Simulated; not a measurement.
## Geometry relaxation of CH5Ga

The run: geometry relaxation of CH5Ga. Method and program: RKS PBE0-D4/def2-SVP.

The input holds or restrains some coordinates. It belongs to a series of runs on one base structure; here: pulled along the bonds that form and break, towards end B.

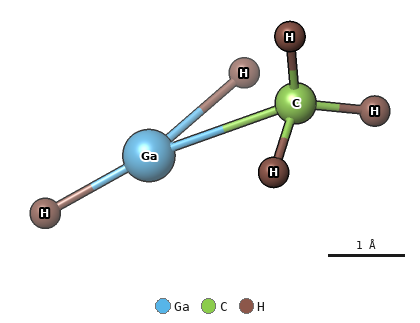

Figure 1. The starting structure (ball-and-stick view, seen at an oblique angle). Sticks mark near contacts. Bond lengths as drawn: C–Ga 2.18 Å, C–H 1.11 Å and Ga–H 1.57 to 1.77 Å.

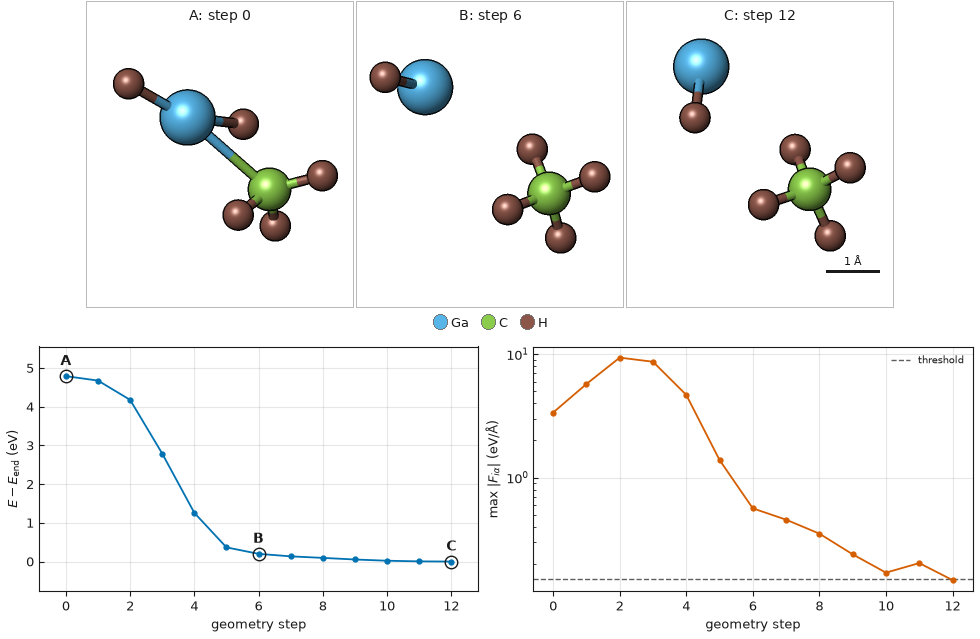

Figure 2. Frames of the restrained relaxation (ball-and-stick view, seen at a tilt) above the curves, on which the letters mark them (the first geometry is step 0 here and step 1 in the log).

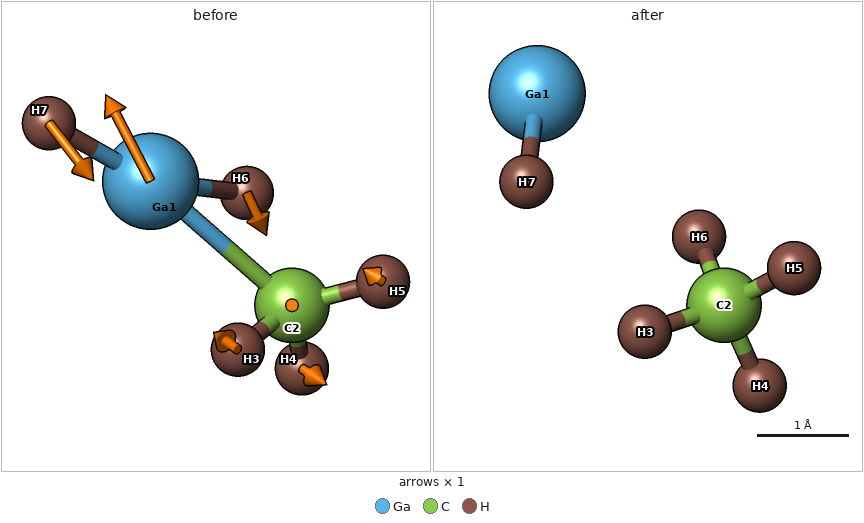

Figure 3. Before (left) and after (right) the restrained relaxation, at one scale (ball-and-stick view, seen at a tilt). The orange arrows give the displacements, at true length. After 12 geometry steps the energy has fallen by 4.791 eV. The largest force component goes from 3.4 to 0.15 eV/Å. The largest move after the best rigid fit is that of Ga1, 1.10 Å. Largest moves by element: Ga 1.10 Å, H 0.89 Å, C 0.12 Å. Distances before and after: Ga1–C2 2.180 → 3.182 Å, Ga1–H6 1.770 → 2.771 Å, C2–H6 1.525 → 1.105 Å, Ga1–H7 1.570 → 1.684 Å. New bonds form: C2–H6 (1.53 → 1.10 Å). Bonds break: Ga1–C2 (2.18 → 3.18 Å), Ga1–H6 (1.77 → 2.77 Å). (Atoms are counted from 1 in the order of the input.)

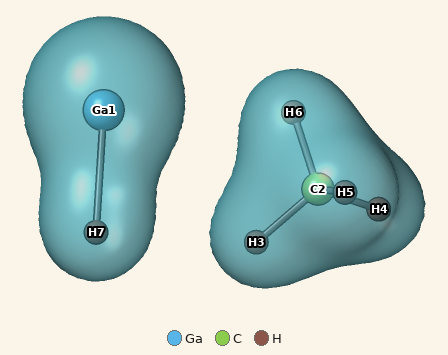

Figure 4. Isosurface of the total electron density at 0.2 e/Å³ (cyan), seen at a tilt. At this value the surface falls into two separate pieces. It is pinched off along the C···Ga (3.18 Å) contacts. On the grid the lowest density along these lines, outside the cores, is 0.06 e/Å³ (C···Ga, 3.18 Å), 1.8 e/Å³ (C–H, 1.10 Å) and 0.64 e/Å³ (Ga–H, 1.68 Å).

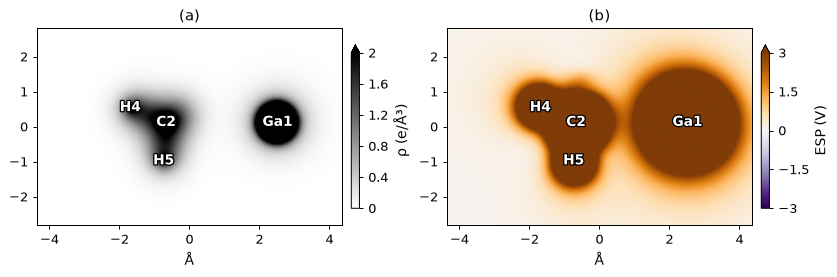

Figure 5. (a) electron density; (b) electrostatic potential on the plane of atoms H4, C2 and H5. Atoms in the plane: Ga, C and H. C–H (1.10 Å): ρ is about 1.9 e/Å³ halfway. The potential has no marked negative region in this plane.

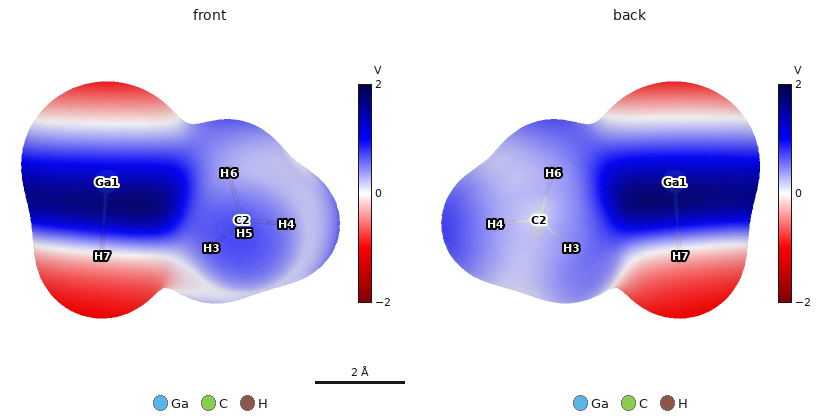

Figure 6. The electrostatic potential painted on the density surface at 0.002 e/bohr³, seen face on and from behind; the colour scale runs from red (negative) to blue (positive).

These pictures come from the run below.

## Input
```yaml
crystal:
  periodic: [false, false, false]
  atoms:
    - { symbol: Ga, position_ang: [0.0, 0.0, 0.0] }
    - { symbol: C, position_ang: [1.4139, 0.0, 1.6593] }
    - { symbol: H, position_ang: [0.4143, -0.3092, 2.0298] }
    - { symbol: H, position_ang: [2.1815, -0.7111, 2.0298] }
    - { symbol: H, position_ang: [1.6459, 1.0203, 2.0298] }
    - { symbol: H, position_ang: [1.7614, 0.0, 0.174] }
    - { symbol: H, position_ang: [-1.3596, 0.0, -0.785] }
basis:
  gaussian: { orbitals: def2-SVP }
hamiltonian:
  xc: pbe0
  dispersion: d4
relax:
  f_tol: 0.15
  max_steps: 25
  restrain:
    - { distance: [1, 5], at: 1.11, k: 30.0 }
    - { distance: [0, 1], at: 3.18, k: 30.0 }
    - { distance: [0, 5], at: 2.77, k: 30.0 }
output:
  orbitals: {}
```

Run as:
```bash
dft run input.yaml --threads 1 --pin off --max-ram 2048MiB --backend cpu --events-out ev --progress --plain --runs-dir out
```

## Log
```
The last accepted step is kept in [file] (removed where the run ends without a failure and the disk answers)
Engine: dft, aarch64-unknown-linux-gnu
Functional definition: PBE0
  parameter a = 0.25
  parameter kappa = 0.804
  parameter beta = 0.06672455060314922
  exchange = (1 - a)*pbe_x(kappa = kappa, mu = beta*pi^2/3) + a*exact_x
  correlation = pbe_c(beta = beta)
778 factors; integrals over basis functions are off by at most 3.6e-4 eV
mean field evaluation 1: about -53468.0207 eV, gradient 5.2e1 eV
mean field evaluation 2: about -53450.1165 eV, gradient 8.3e1 eV
mean field evaluation 4: about -53474.5554 eV, gradient 7.4e0 eV
mean field evaluation 8: about -53474.8292 eV, gradient 3.4e-1 eV
mean field evaluation 16: about -53474.8335 eV, gradient 7.9e-3 eV
mean field evaluation 32: about -53473.3765 eV, gradient 1.2e1 eV
mean field -53474.83355043 eV, -1965.1638864341 hartree, gradient 1.2e-5 eV, S^2 0.000000; 4 other end points of the search recorded, 0 dependent functions left out
the calculation of the forces begins
reference -53474.83357596 eV, -1965.1638873725 hartree; 21, 21 occupied and 50, 50 virtual orbitals, 778 factors
relax step   1: F+E_penalty+E_count = -53474.90652546 eV  Δ(F+E_penalty+E_count) = +0.000e0 eV  max|allowed force component| = 3.367e0 eV/Å  E_restraint = 32.58933626 eV  max|allowed force component, restraints' pulls added| = 4.595e1 eV/Å  Δτ_max = 0.0000 Å  (76 SCF iters, accepted)
  distance C 1 - H 5 = 1.5254 Å
  distance Ga 0 - C 1 = 2.1800 Å
  distance Ga 0 - H 5 = 1.7700 Å
these checks for a lower state are left out or cut short: starts, cluster_reference, orbital_swaps, neighbouring_geometries, increment
778 factors; integrals over basis functions are off by at most 3.8e-4 eV
mean field -53474.94439978 eV, -1965.1679600729 hartree, gradient 2.4e-5 eV, S^2 0.000000; 0 other end points of the search recorded, 0 dependent functions left out
[... from here on the field's lines of each further geometry are left out, up to the last ...]
relax step   2: F+E_penalty+E_count = -53475.02082827 eV  Δ(F+E_penalty+E_count) = -1.143e-1 eV  max|allowed force component| = 5.737e0 eV/Å  E_restraint = 18.34082308 eV  max|allowed force component, restraints' pulls added| = 3.330e1 eV/Å  Δτ_max = 0.1950 Å  (40 SCF iters, accepted)
relax step   3: F+E_penalty+E_count = -53475.51938504 eV  Δ(F+E_penalty+E_count) = -4.986e-1 eV  max|allowed force component| = 9.392e0 eV/Å  E_restraint = 7.16994874 eV  max|allowed force component, restraints' pulls added| = 1.547e1 eV/Å  Δτ_max = 0.1948 Å  (30 SCF iters, accepted)
relax step   4: F+E_penalty+E_count = -53476.90729178 eV  Δ(F+E_penalty+E_count) = -1.388e0 eV  max|allowed force component| = 8.693e0 eV/Å  E_restraint = 1.20463298 eV  max|allowed force component, restraints' pulls added| = 8.693e0 eV/Å  Δτ_max = 0.1951 Å  (28 SCF iters, accepted)
relax step   5: F+E_penalty+E_count = -53478.43943482 eV  Δ(F+E_penalty+E_count) = -1.532e0 eV  max|allowed force component| = 4.681e0 eV/Å  E_restraint = 0.09071399 eV  max|allowed force component, restraints' pulls added| = 4.681e0 eV/Å  Δτ_max = 0.1949 Å  (29 SCF iters, accepted)
relax step   6: F+E_penalty+E_count = -53479.33096846 eV  Δ(F+E_penalty+E_count) = -8.915e-1 eV  max|allowed force component| = 1.388e0 eV/Å  E_restraint = 0.04449426 eV  max|allowed force component, restraints' pulls added| = 2.752e0 eV/Å  Δτ_max = 0.1958 Å  (28 SCF iters, accepted)
relax step   7: F+E_penalty+E_count = -53479.49811510 eV  Δ(F+E_penalty+E_count) = -1.671e-1 eV  max|allowed force component| = 5.626e-1 eV/Å  E_restraint = 0.04083166 eV  max|allowed force component, restraints' pulls added| = 1.519e0 eV/Å  Δτ_max = 0.2000 Å  (27 SCF iters, accepted)
relax step   8: F+E_penalty+E_count = -53479.56310514 eV  Δ(F+E_penalty+E_count) = -6.499e-2 eV  max|allowed force component| = 4.553e-1 eV/Å  E_restraint = 0.02763444 eV  max|allowed force component, restraints' pulls added| = 9.921e-1 eV/Å  Δτ_max = 0.2000 Å  (27 SCF iters, accepted)
relax step   9: F+E_penalty+E_count = -53479.60264933 eV  Δ(F+E_penalty+E_count) = -3.954e-2 eV  max|allowed force component| = 3.508e-1 eV/Å  E_restraint = 0.00621599 eV  max|allowed force component, restraints' pulls added| = 2.861e-1 eV/Å  Δτ_max = 0.1915 Å  (28 SCF iters, accepted)
relax step  10: F+E_penalty+E_count = -53479.64424409 eV  Δ(F+E_penalty+E_count) = -4.159e-2 eV  max|allowed force component| = 2.384e-1 eV/Å  E_restraint = 0.00366878 eV  max|allowed force component, restraints' pulls added| = 2.588e-1 eV/Å  Δτ_max = 0.2000 Å  (26 SCF iters, accepted)
relax step  11: F+E_penalty+E_count = -53479.67589011 eV  Δ(F+E_penalty+E_count) = -3.165e-2 eV  max|allowed force component| = 1.694e-1 eV/Å  E_restraint = 0.00167407 eV  max|allowed force component, restraints' pulls added| = 1.562e-1 eV/Å  Δτ_max = 0.2000 Å  (28 SCF iters, accepted)
relax step  12: F+E_penalty+E_count = -53479.69261892 eV  Δ(F+E_penalty+E_count) = -1.673e-2 eV  max|allowed force component| = 2.024e-1 eV/Å  E_restraint = 0.00093496 eV  max|allowed force component, restraints' pulls added| = 1.755e-1 eV/Å  Δτ_max = 0.1947 Å  (27 SCF iters, accepted)
the calculation of the forces begins
reference -53479.62036002 eV, -1965.3397984421 hartree; 21, 21 occupied and 50, 50 virtual orbitals, 778 factors
relax step  13: F+E_penalty+E_count = -53479.69748081 eV  Δ(F+E_penalty+E_count) = -4.862e-3 eV  max|allowed force component| = 1.473e-1 eV/Å  E_restraint = 0.00051142 eV  max|allowed force component, restraints' pulls added| = 1.615e-2 eV/Å  Δτ_max = 0.1417 Å  (28 SCF iters, accepted)
  distance C 1 - H 5 = 1.1047 Å
  distance Ga 0 - C 1 = 3.1823 Å
  distance Ga 0 - H 5 = 2.7708 Å
778 factors; integrals over basis functions are off by at most 8.0e-4 eV
mean field evaluation 128: about -53479.6058 eV, gradient 2.1e0 eV
mean field -53479.62033433 eV, -1965.3397974980 hartree, gradient 1.2e-5 eV, S^2 0.000000; 1 other end points of the search recorded, 0 dependent functions left out
the calculation of the forces begins
reference -53479.62036002 eV, -1965.3397984421 hartree; 21, 21 occupied and 50, 50 virtual orbitals, 778 factors
Total energy: -53479.69750650 eV, -1965.3426335228 hartree
Atom 0 at    -0.147045     0.049864    -1.086957 Å, force    -0.053789     0.009500    -0.066339 eV/Å
Atom 1 at     1.511233    -0.031191     1.627893 Å, force     0.090803    -0.033851    -0.069607 eV/Å
Atom 2 at     0.526074    -0.518248     1.656426 Å, force     0.005689     0.007551     0.016150 eV/Å
Atom 3 at     2.149289    -0.463652     2.410565 Å, force     0.001696     0.002703    -0.012174 eV/Å
Atom 4 at     1.385958     1.045059     1.808484 Å, force     0.002950     0.000147    -0.001357 eV/Å
Atom 5 at     1.999144    -0.188059     0.649295 Å, force    -0.039821     0.018465     0.147344 eV/Å
Atom 6 at    -1.367253     0.106227     0.071994 Å, force    -0.007528    -0.004516    -0.014016 eV/Å
Dipole moment:     0.095152    -0.006139     0.069962 e Å
```

## Trajectory as extended XYZ (Å, eV, eV/Å), 13 frames, from step=1 to step=13
```
7
Properties=species:S:1:pos:R:3:forces:R:3 step=1 energy=-53474.90652
Ga    0.0000    0.0000    0.0000    3.3672  -0.3678  -3.0955
C     1.4139    0.0000    1.6593   -0.3395   0.9231   2.0949
H     0.4143   -0.3092    2.0298    0.2296  -0.1692   1.1952
H     2.1815   -0.7111    2.0298   -0.4522  -0.0497  -0.7276
H     1.6459    1.0203    2.0298   -0.3693  -0.3111   0.0879
H     1.7614    0.0000    0.1740   -1.9072  -0.2483  -0.9904
H    -1.3596    0.0000   -0.7850   -0.5286   0.2231   1.4355
7
Properties=species:S:1:pos:R:3:forces:R:3 step=2 energy=-53475.02083
Ga   -0.1606   -0.0023   -0.1105    3.0725   0.2767  -1.6430
C     1.4807    0.0040    1.6921    2.0440   0.0206  -2.1441
H     0.4253   -0.3077    2.0327    1.1225   0.1199  -1.1610
H     2.1881   -0.7173    2.0308    0.9172  -0.7789   1.4586
H     1.6476    1.0233    2.0335    0.2884   0.4269   0.3326
H     1.8545   -0.0014    0.2448   -1.7071   0.0502   4.9356
H    -1.3783    0.0013   -0.7856   -5.7375  -0.1154  -1.7787
7
Properties=species:S:1:pos:R:3:forces:R:3 step=3 energy=-53475.51938
Ga   -0.3209    0.0023   -0.2211    7.3366   0.3787   1.9948
C     1.5871    0.0022    1.6902   -2.0273   0.7595  -3.5793
H     0.4441   -0.3041    2.0093    2.7520   0.4379  -1.4274
H     2.2042   -0.7275    2.0528    2.3163  -1.8731   2.1778
H     1.6543    1.0274    2.0355    0.6832   0.4531   0.4431
H     1.9326    0.0010    0.3849   -1.6687   0.0230   4.6246
H    -1.4439   -0.0013   -0.8139   -9.3922  -0.1791  -4.2335
7
Properties=species:S:1:pos:R:3:forces:R:3 step=4 energy=-53476.90729
Ga   -0.4476    0.0124   -0.3568    7.6123   0.3581   2.3015
C     1.6669    0.0103    1.6964   -2.6435  -0.0609  -2.0494
H     0.5137   -0.2935    1.9896    2.7796   0.3982  -1.4578
H     2.2525   -0.7595    2.0929    1.6181  -0.9156   1.8801
H     1.6720    1.0367    2.0473    0.9155   0.3584   0.5837
H     2.0137   -0.0009    0.5623   -1.5887   0.0875   2.3215
H    -1.6138   -0.0054   -0.8939   -8.6933  -0.2257  -3.5798
7
Properties=species:S:1:pos:R:3:forces:R:3 step=5 energy=-53478.43944
Ga   -0.4669    0.0239   -0.4956    4.0637   0.2533   0.5200
C     1.6970    0.0075    1.7375   -1.6401  -0.2122  -1.2366
H     0.5995   -0.2872    1.9508    1.5201   0.1125  -0.9254
H     2.2953   -0.7734    2.1561    0.9488  -0.1699   1.3873
H     1.7097    1.0430    2.0780    0.8511   0.1287   0.5962
H     2.0248   -0.0016    0.6548   -1.0621   0.0624   0.9711
H    -1.8021   -0.0122   -0.9439   -4.6815  -0.1748  -1.3126
7
Properties=species:S:1:pos:R:3:forces:R:3 step=6 energy=-53479.33097
Ga   -0.4146    0.0420   -0.6834    1.0717   0.1232  -0.4596
C     1.6902    0.0012    1.7597    0.6429  -0.0543  -0.5530
H     0.6503   -0.3003    1.8939   -0.2593  -0.2278  -0.2722
H     2.3258   -0.7520    2.2451    0.0970   0.3722   0.5659
H     1.7593    1.0360    2.1248    0.4070  -0.1708   0.3132
H     2.0210   -0.0060    0.6983   -0.5715   0.0367   0.4247
H    -1.9747   -0.0209   -0.9007   -1.3878  -0.0792  -0.0188
7
Properties=species:S:1:pos:R:3:forces:R:3 step=7 energy=-53479.49812
Ga   -0.3523   -0.0859   -0.7587   -0.0088  -0.0458  -0.5502
C     1.6814   -0.0080    1.7424    0.5626   0.0009  -0.0398
H     0.6730   -0.4239    1.8392   -0.1069  -0.1626  -0.1257
H     2.3768   -0.6402    2.3227   -0.1304   0.3079   0.1823
H     1.6491    1.0354    2.0937    0.2071  -0.1366   0.1225
H     2.0356   -0.0249    0.6960   -0.2995  -0.0071   0.2569
H    -2.0062    0.1475   -0.7975   -0.2241   0.0431   0.1541
7
Properties=species:S:1:pos:R:3:forces:R:3 step=8 energy=-53479.56311
Ga   -0.2891   -0.1073   -0.8384   -0.2187  -0.0091  -0.4553
C     1.6597   -0.0156    1.7175    0.2658  -0.0356   0.1679
H     0.6680   -0.4880    1.7820    0.0249  -0.0814  -0.0521
H     2.3536   -0.5730    2.3740   -0.1682   0.2471   0.0006
H     1.5583    1.0357    2.0327    0.1497  -0.1265   0.0388
H     2.0487   -0.0606    0.6884   -0.1219   0.0043   0.1525
H    -1.9418    0.2088   -0.6184    0.0684   0.0011   0.1476
7
Properties=species:S:1:pos:R:3:forces:R:3 step=9 energy=-53479.60265
Ga   -0.2382   -0.1212   -0.8993   -0.3508   0.0314  -0.3228
C     1.6337   -0.0193    1.6909    0.1140  -0.0891   0.2610
H     0.6523   -0.5233    1.7306    0.0923   0.0121   0.0109
H     2.3117   -0.5274    2.4036   -0.1585   0.1484  -0.1713
H     1.5021    1.0328    1.9902    0.0592  -0.0869  -0.0577
H     2.0500   -0.0823    0.6729   -0.0087   0.0259   0.1989
H    -1.8541    0.2407   -0.4512    0.2524  -0.0419   0.0810
7
Properties=species:S:1:pos:R:3:forces:R:3 step=10 energy=-53479.64424
Ga   -0.2025   -0.0991   -0.9615   -0.2308   0.0209  -0.2384
C     1.6008   -0.0201    1.6719    0.0515  -0.0770   0.1522
H     0.6206   -0.5272    1.6971    0.0693   0.0441   0.0235
H     2.2615   -0.5120    2.4065   -0.0867   0.0779  -0.1175
H     1.4674    1.0368    1.9492    0.0211  -0.0726  -0.0585
H     2.0444   -0.1015    0.6663   -0.0004   0.0352   0.1762
H    -1.7348    0.2231   -0.2917    0.1759  -0.0285   0.0626
7
Properties=species:S:1:pos:R:3:forces:R:3 step=11 energy=-53479.67589
Ga   -0.1731   -0.0513   -1.0170   -0.1674   0.0204  -0.1469
C     1.5666   -0.0264    1.6536    0.0527  -0.0592   0.0481
H     0.5937   -0.5440    1.6798    0.0300   0.0476   0.0180
H     2.2212   -0.4820    2.4128   -0.0371   0.0349  -0.0724
H     1.4201    1.0379    1.8895    0.0005  -0.0534  -0.0425
H     2.0336   -0.1356    0.6602   -0.0125   0.0329   0.1694
H    -1.6047    0.2014   -0.1413    0.1338  -0.0233   0.0264
7
Properties=species:S:1:pos:R:3:forces:R:3 step=12 energy=-53479.69262
Ga   -0.1504   -0.0134   -1.0671   -0.2024   0.0276  -0.0008
C     1.5326   -0.0286    1.6372    0.0978  -0.0322  -0.0361
H     0.5560   -0.5351    1.6616    0.0039   0.0301  -0.0048
H     2.1782   -0.4745    2.4067    0.0003   0.0119  -0.0170
H     1.3935    1.0407    1.8501   -0.0067  -0.0293  -0.0172
H     2.0190   -0.1540    0.6534   -0.0571   0.0190   0.1614
H    -1.4715    0.1647   -0.0041    0.1643  -0.0271  -0.0855
7
Properties=species:S:1:pos:R:3:forces:R:3 step=13 energy=-53479.69748
Ga   -0.1470    0.0499   -1.0870   -0.0538   0.0095  -0.0663
C     1.5112   -0.0312    1.6279    0.0908  -0.0339  -0.0696
H     0.5261   -0.5182    1.6564    0.0057   0.0076   0.0162
H     2.1493   -0.4637    2.4106    0.0017   0.0027  -0.0122
H     1.3860    1.0451    1.8085    0.0029   0.0001  -0.0014
H     1.9991   -0.1881    0.6493   -0.0398   0.0185   0.1473
H    -1.3673    0.1062    0.0720   -0.0075  -0.0045  -0.0140
```

## Results in brief

- outcome: converged under the restraints of the input
- total energy: −53479.6975 eV
- mean-field energy: −53479.6204 eV
- largest force (length of the vector) at the end, held atoms and coordinates included: 0.154 eV/Å
- hardware: 1 thread of Arm Neoverse V2, 128 GiB of memory available, shared host
- wall time: 31 s
- peak memory: 0.13 GiB
